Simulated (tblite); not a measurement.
## C$_{4}$H$_{10}$F$_{2}$Si$_{2}$: geometry relaxation (part 1 of 2)

- system: C$_{4}$H$_{10}$F$_{2}$Si$_{2}$
- method: GFN2-xTB geometry optimisation, gas phase (tblite 0.8.0)

It belongs to a series of runs on one base structure; here: constitutional isomer.

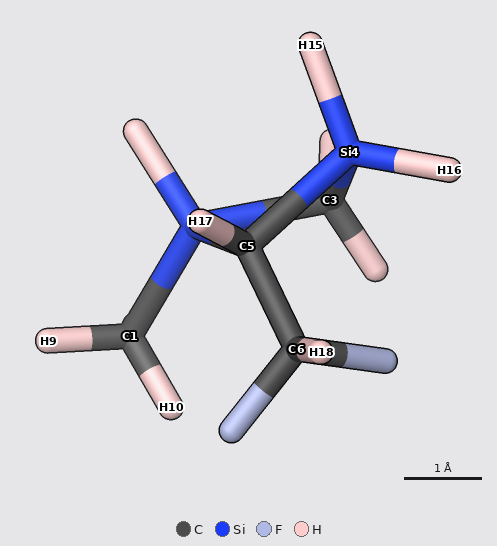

The structure as given in the input (stick view, seen at a tilt; atoms are numbered from 1 in the order of the input). Bond lengths as drawn: C–C 1.51 Å, C–F 1.37 Å, C–H 1.09 to 1.12 Å, C–Si 1.84 to 1.88 Å and H–Si 1.44 to 1.49 Å.

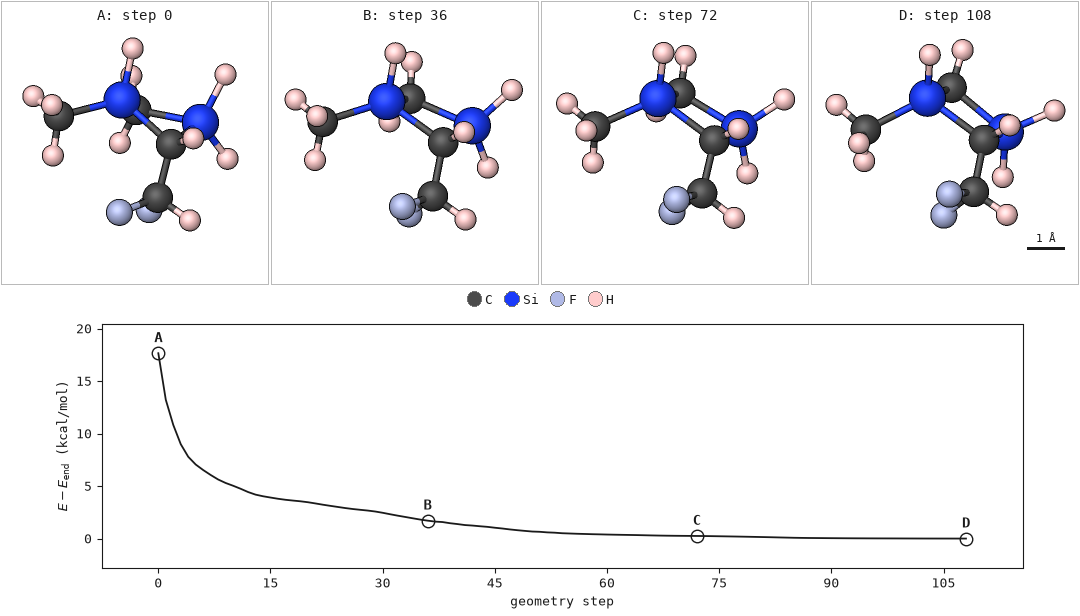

Frames of the relaxation (ball-and-stick view, seen at a tilt) above the curves, on which the letters mark them (steps are counted from 0).

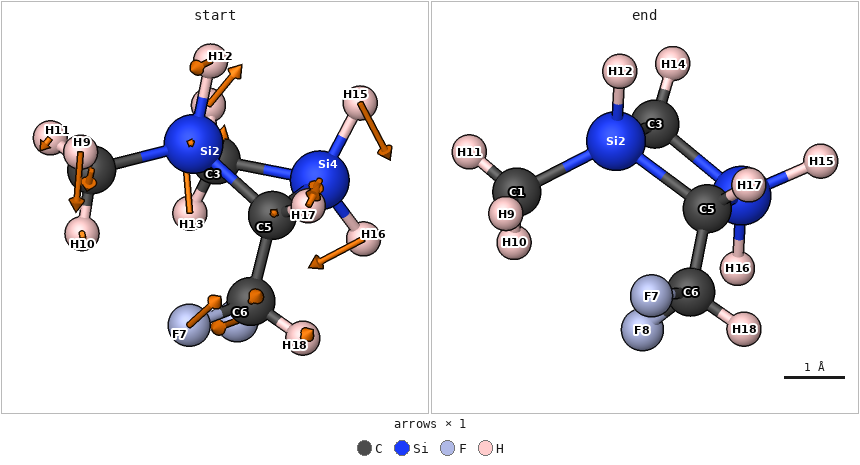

Before (left) and after (right) the relaxation, at one scale (ball-and-stick view, seen at a tilt). The orange arrows give the displacements, at true length. After 108 geometry steps the energy has fallen by 17.6 kcal/mol. The largest force component goes from 2.1 to 0.006 eV/Å. H13 moves most after the best rigid fit: 1.28 Å. Largest moves by element: H 1.28 Å, F 1.16 Å, C 0.63 Å, Si 0.43 Å. Among the contacts that change: Si2–C5 1.840 → 1.939 Å, Si2–C3 1.873 → 1.926 Å, Si4–C5 1.878 → 1.928 Å, C1–Si2 1.857 → 1.891 Å. Among the angles that change: H13–C3–H14 116.4° → 106.3°, Si2–C3–Si4 84.7° → 93.2°, C3–Si4–H15 108.2° → 116.2°. (Atoms are counted from 1 in the order of the input.)

The input that produced these results follows, with the program's output.

Input file
```
{"job": {"kind": "relax", "xc": "GFN2-xTB", "basis": "xTB"}, "charge": 0, "multiplicity": 1}
C      1.977500     1.273000    -0.174100
Si     0.749900     0.230400     0.749300
C      0.575200    -1.538400     0.159100
Si    -1.210300    -1.370300     0.732900
C     -1.029800     0.456700     0.339800
C     -1.346000     0.662900    -1.121600
F     -0.738900     1.766600    -1.669300
F     -1.084100    -0.457400    -1.868800
H      2.111700     2.266100     0.304000
H      1.653000     1.375600    -1.221100
H      2.938100     0.739000    -0.167600
H      1.086400     0.194900     2.176000
H      0.622800    -1.657800    -0.922500
H      1.202800    -2.218900     0.753700
H     -1.248600    -1.589600     2.206400
H     -2.195800    -2.077500    -0.038600
H     -1.626400     1.113100     0.974100
H     -2.446300     0.837800    -1.223300
```

The first line tells a small driver script what to run in tblite; the rest is the geometry in Å.

Command:
```bash
OMP_NUM_THREADS=1 python <driver script> task.json out
```

The program's output
```
step      E/eV     max force
  0    -721.85712    2.233
  1    -722.04933    0.802
  2    -722.15321    0.671
  3    -722.23268    0.644
  4    -722.28469    0.548
  5    -722.31672    0.484
  6    -722.33951    0.407
  7    -722.35986    0.347
  8    -722.37855    0.438
  9    -722.39291    0.351
 10    -722.40433    0.323
 11    -722.41672    0.331
 12    -722.43027    0.276
 13    -722.44100    0.264
 14    -722.44774    0.173
 15    -722.45303    0.199
 16    -722.45808    0.176
 17    -722.46229    0.146
 18    -722.46552    0.120
 19    -722.46853    0.139
 20    -722.47238    0.177
 21    -722.47735    0.185
 22    -722.48260    0.183
 23    -722.48734    0.171
 24    -722.49190    0.208
 25    -722.49646    0.209
 26    -722.50043    0.145
 27    -722.50367    0.143
 28    -722.50677    0.160
 29    -722.51072    0.253
 30    -722.51599    0.271
 31    -722.52201    0.192
 32    -722.52779    0.152
 33    -722.53313    0.215
 34    -722.53859    0.246
 35    -722.54390    0.192
 36    -722.54844    0.138
 37    -722.55234    0.173
 38    -722.55422    0.284
 39    -722.55903    0.273
 40    -722.56258    0.171
 41    -722.56664    0.100
 42    -722.56872    0.110
 43    -722.57156    0.124
 44    -722.57404    0.127
 45    -722.57769    0.157
 46    -722.58090    0.149
 47    -722.58468    0.126
 48    -722.58788    0.131
 49    -722.59072    0.147
 50    -722.59342    0.136
 51    -722.59449    0.171
 52    -722.59688    0.115
 53    -722.59816    0.094
 54    -722.60041    0.083
 55    -722.60152    0.081
 56    -722.60262    0.068
 57    -722.60346    0.054
 58    -722.60439    0.056
 59    -722.60506    0.075
 60    -722.60583    0.075
 61    -722.60647    0.045
 62    -722.60703    0.049
 63    -722.60753    0.063
 64    -722.60810    0.085
 65    -722.60879    0.081
 66    -722.60950    0.049
 67    -722.61009    0.044
 68    -722.61057    0.047
 69    -722.61094    0.048
 70    -722.61123    0.039
 71    -722.61146    0.034
 72    -722.61170    0.038
 73    -722.61202    0.057
 74    -722.61245    0.061
 75    -722.61294    0.046
 76    -722.61344    0.052
 77    -722.61395    0.061
 78    -722.61450    0.059
 79    -722.61509    0.065
 80    -722.61571    0.075
 81    -722.61636    0.076
 82    -722.61703    0.073
 83    -722.61779    0.102
 84    -722.61846    0.092
 85    -722.61918    0.072
 86    -722.61967    0.036
 87    -722.62006    0.033
 88    -722.62029    0.035
 89    -722.62056    0.038
 90    -722.62080    0.034
 91    -722.62102    0.041
 92    -722.62122    0.041
 93    -722.62138    0.028
 94    -722.62151    0.024
 95    -722.62164    0.022
 96    -722.62174    0.021
 97    -722.62182    0.021
 98    -722.62189    0.018
 99    -722.62197    0.021
100    -722.62206    0.021
101    -722.62216    0.020
102    -722.62224    0.024
103    -722.62230    0.016
104    -722.62234    0.022
105    -722.62237    0.014
106    -722.62241    0.013
107    -722.62243    0.010
108    -722.62245    0.006
```

Trajectory as extended XYZ (Å, eV, eV/Å), 12 of the 109 frames kept, from step=0 to step=108
```
18
Properties=species:S:1:pos:R:3:forces:R:3 step=0 energy=-721.85712
C     1.9775    1.2730   -0.1741    0.6220   0.5360  -0.3160
Si    0.7499    0.2304    0.7493    2.1050   0.6520   0.3610
C     0.5752   -1.5384    0.1591    0.4780  -0.8410   0.5170
Si   -1.2103   -1.3703    0.7329   -0.5680  -1.4210   0.6480
C    -1.0298    0.4567    0.3398   -1.6040   0.7810  -0.0370
C    -1.3460    0.6629   -1.1216   -1.1850   0.3690   0.6840
F    -0.7389    1.7666   -1.6693   -0.0100  -0.8070  -0.0540
F    -1.0841   -0.4574   -1.8688    0.2430   0.8890  -0.1010
H     2.1117    2.2661    0.3040   -0.0290  -0.6840  -0.6040
H     1.6530    1.3756   -1.2211    0.3610   0.2480   0.5100
H     2.9381    0.7390   -0.1676   -0.2580   0.4460  -0.0680
H     1.0864    0.1949    2.1760   -0.1950   0.1550   0.1290
H     0.6228   -1.6578   -0.9225    0.4520  -0.3560   0.4110
H     1.2028   -2.2189    0.7537   -0.2170  -0.0970  -0.8650
H    -1.2486   -1.5896    2.2064   -0.2140   0.1220  -0.4900
H    -2.1958   -2.0775   -0.0386   -0.4170  -0.2030  -0.1000
H    -1.6264    1.1131    0.9741    0.0500   0.2270  -0.3930
H    -2.4463    0.8378   -1.2233    0.3870  -0.0180  -0.2310
18
Properties=species:S:1:pos:R:3:forces:R:3 step=10 energy=-722.40433
C     2.0559    1.3082   -0.2147    0.0010  -0.0070  -0.0360
Si    0.8143    0.2428    0.7354    0.1170  -0.0740  -0.1210
C     0.5938   -1.6086    0.2392   -0.0250   0.1300  -0.0130
Si   -1.2573   -1.4653    0.7216    0.0910  -0.0490  -0.0460
C    -1.0877    0.4283    0.3663    0.2250  -0.1570   0.1710
C    -1.4191    0.6824   -1.0707    0.0290  -0.0010   0.1380
F    -0.7532    1.7571   -1.5883    0.0020  -0.0510  -0.0780
F    -1.0771   -0.3795   -1.8619    0.0250   0.2330  -0.0960
H     2.1706    2.2919    0.2236   -0.0550   0.0520   0.0920
H     1.7472    1.4524   -1.2422   -0.0340  -0.0160  -0.1020
H     3.0357    0.8456   -0.2290    0.0460  -0.0710   0.0350
H     1.0330    0.2972    2.1952   -0.0540   0.1330  -0.1170
H     0.7157   -1.7237   -0.8367   -0.0530  -0.0410   0.0460
H     1.2261   -2.3670    0.6959   -0.1610   0.1180   0.1260
H    -1.3773   -1.6200    2.1722   -0.1450  -0.0600  -0.0240
H    -2.3003   -2.1535   -0.0356    0.0520   0.0070   0.0330
H    -1.6416    1.1495    0.9662    0.0490  -0.1440   0.0170
H    -2.4875    0.8685   -1.2481   -0.1090  -0.0020  -0.0260
18
Properties=species:S:1:pos:R:3:forces:R:3 step=20 energy=-722.47238
C     2.0886    1.3144   -0.2592   -0.0570  -0.0240   0.0060
Si    0.8484    0.2403    0.6791   -0.1010  -0.1220   0.0780
C     0.5920   -1.6265    0.2694    0.0370  -0.0130   0.0330
Si   -1.2646   -1.4968    0.7160    0.0350   0.0290  -0.0780
C    -1.0604    0.3886    0.3647    0.1260   0.0130   0.0770
C    -1.4247    0.7056   -1.0519    0.0050   0.0080   0.0910
F    -0.7828    1.8111   -1.5369   -0.0730   0.0520   0.0620
F    -1.0622   -0.2915   -1.9134   -0.0230   0.0320   0.0560
H     2.1574    2.2880    0.2092    0.0080   0.1040   0.0440
H     1.8003    1.4746   -1.2891   -0.0340  -0.0420  -0.1260
H     3.0785    0.8753   -0.2483    0.0560  -0.0670   0.0040
H     1.0120    0.4343    2.1352    0.0470  -0.0230  -0.0850
H     0.7251   -1.8083   -0.7968   -0.0110  -0.0250   0.0650
H     1.1902   -2.3656    0.7910    0.0250   0.0200   0.0610
H    -1.5210   -1.6890    2.1446    0.0060   0.0010  -0.0040
H    -2.2903   -2.1892   -0.0587    0.0470   0.0040  -0.0760
H    -1.5927    1.0691    1.0255   -0.0290   0.0260  -0.1100
H    -2.5027    0.8718   -1.1923   -0.0620   0.0260  -0.0980
18
Properties=species:S:1:pos:R:3:forces:R:3 step=29 energy=-722.51072
C     2.0852    1.2957   -0.3109   -0.0770  -0.0710   0.0280
Si    0.8567    0.2280    0.6431   -0.1670  -0.0830   0.1710
C     0.6118   -1.6588    0.3405   -0.0370   0.0180  -0.0180
Si   -1.2645   -1.5100    0.6888   -0.0050   0.0240  -0.0390
C    -1.0631    0.3823    0.3718    0.1010   0.0260   0.0480
C    -1.4573    0.7523   -1.0227    0.0590   0.0100   0.0580
F    -0.8776    1.9231   -1.4281   -0.0290  -0.0080  -0.0320
F    -1.0323   -0.1808   -1.9245   -0.0120   0.0780  -0.0240
H     2.1251    2.2729    0.1567    0.0500   0.0830  -0.0740
H     1.8163    1.4281   -1.3503    0.0040  -0.0080  -0.0830
H     3.0742    0.8568   -0.2576    0.0750   0.0150  -0.0580
H     1.0843    0.4908    2.0794   -0.0280  -0.0680  -0.0300
H     0.7619   -1.9393   -0.7015    0.1170   0.0370   0.0590
H     1.1982   -2.3447    0.9474   -0.0710   0.0650  -0.0330
H    -1.6118   -1.7373    2.0896   -0.0350  -0.0070   0.0230
H    -2.1955   -2.1979   -0.2040    0.0220   0.0170   0.0040
H    -1.5771    1.0685    1.0427    0.0100  -0.0750   0.0140
H    -2.5431    0.8766   -1.1719    0.0240  -0.0540  -0.0170
```

The GFN2-xTB geometry optimisation behind this (18 atoms in its input) needed 0.96 s on one thread of Arm Neoverse V1, with a peak memory of 0.17 GiB. The host was shared, so the time is rough.
